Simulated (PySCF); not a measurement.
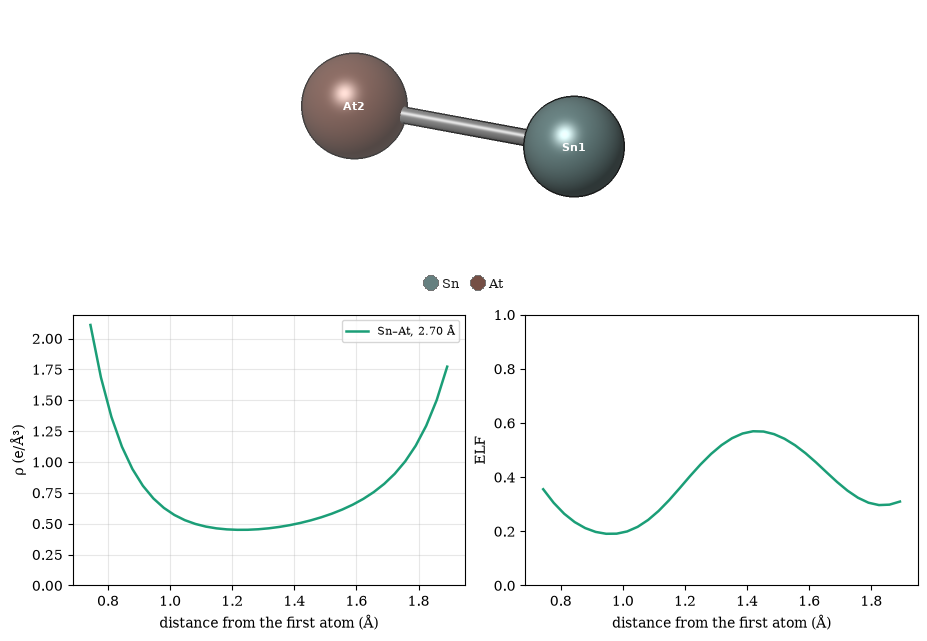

Figure. SnAt (charge +1). Electron density and electron localisation function along straight lines between neighbouring atoms. The curves leave out the atomic cores. The structure is drawn too.

Core potentials replace the inner electrons of Sn and At.

All numbers below come from PBE0/cc-pVDZ(-PP), non-relativistic Hamiltonian with scalar-relativistic core potentials where named, at a bond length of 2.703 Å (PySCF).

> What can be read from the curves?

Sn–At (2.70 Å): ρ at the midpoint is about 0.47 e/Å³; the ELF reaches about 0.55 near the midpoint.
